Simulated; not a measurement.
## Electronic structure of C₃H₉KN (charge +1) in real space

Input

```
crystal:
  periodic: [false, false, false]
  atoms:
    - {symbol: C, position_ang: [0.572269, -2.402957, 1.229752]}
    - {symbol: C, position_ang: [-0.040354, -1.187583, 0.554264]}
    - {symbol: C, position_ang: [-1.547833, -1.144864, 0.729609]}
    - {symbol: K, position_ang: [-0.499610, 2.260791, -0.190885]}
    - {symbol: N, position_ang: [0.541460, 0.086359, 1.040345]}
    - {symbol: H, position_ang: [1.660444, -2.428457, 1.094094]}
    - {symbol: H, position_ang: [0.166541, -3.331959, 0.813059]}
    - {symbol: H, position_ang: [0.361406, -2.400321, 2.307830]}
    - {symbol: H, position_ang: [0.187815, -1.236792, -0.521710]}
    - {symbol: H, position_ang: [-2.013327, -0.316151, 0.176066]}
    - {symbol: H, position_ang: [-1.820648, -1.042712, 1.788912]}
    - {symbol: H, position_ang: [-2.010221, -2.067099, 0.362042]}
    - {symbol: H, position_ang: [0.397445, 0.124822, 2.053576]}
    - {symbol: H, position_ang: [1.558135, 0.028755, 0.947864]}
basis:
  gaussian:
    orbitals: def2-SVPD
magnetization:
  spin_polarized: false
  initial_magnetization: 0
total_charge: 1
hamiltonian:
  xc: {name: PBE0}
output: {forces: true, orbitals: {seedname: orbitals}}
```

Launched as:

```sh
dft run input.yaml --threads 2 --pin off --max-ram 4350MiB --events-out events.jsonl --progress --plain --runs-dir runs
```

Geometry: PBE0-D3(BJ)/pcseg-1.

These are results of isolated molecule in a Gaussian basis; Kohn-Sham density functional theory, functional PBE0, not measurements.

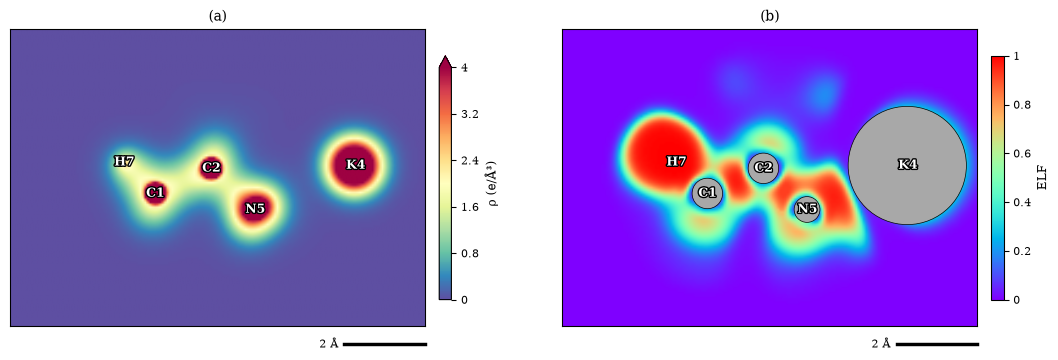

Figure 1. (a) total electron density; (b) electron localisation function on the plane of atoms C1, C2 and N5. Grey discs cover the atomic cores in the ELF map.

> Read the bonding off the picture.

Atoms in the plane: C, K, N and H.
C–N (1.48 Å): ρ is about 1.8 e/Å³ halfway; the ELF peaks at about 0.90 between the atoms, as expected for a covalent bond.
C–C (1.52 Å): ρ is about 1.7 e/Å³ halfway; the ELF peaks at about 0.95 between the atoms (localised, covalent bonding).
K–N (2.71 Å): the density is about 0.15 e/Å³ at the midpoint; the ELF peaks at about 0.95 in the valence shell of N, 0.7 Å from its nucleus, and is about 0.10 at the midpoint.
C–H (1.10 Å): ρ at the midpoint is about 1.9 e/Å³; the ELF climbs to about 1 towards the hydrogen, as it does in any bond to H (a covalent bond by its length).

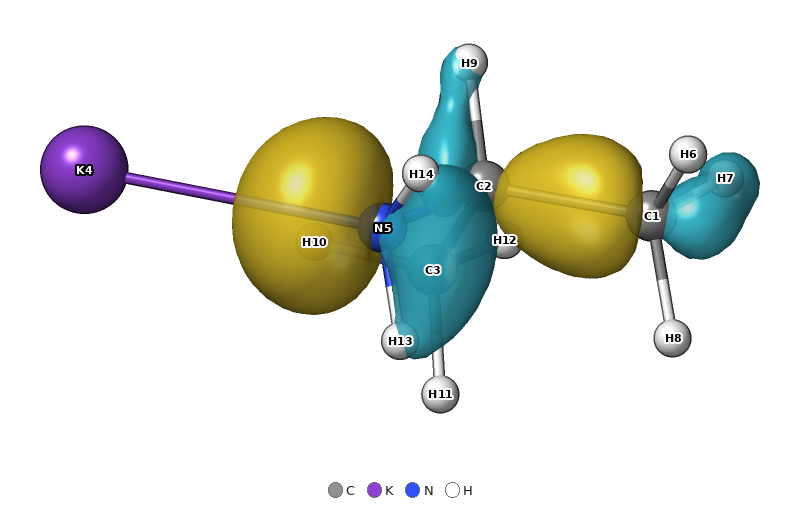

Figure 2. The HOMO at ±0.2 Å⁻³ᐟ² (yellow and cyan are the two phases), seen from one side.

> Describe this orbital and give its energy.

Its weight (Hirshfeld) is mainly on N5 (about 55 %), C1 (about 10 %) and C2 (about 10 %). Its energy is −11.72 eV.

The run behind this (14 atoms in its input) took 3.3 s of wall time on 2 threads of AMD EPYC 9R45 (Zen 5). The host was shared with other jobs. The program was a development build.
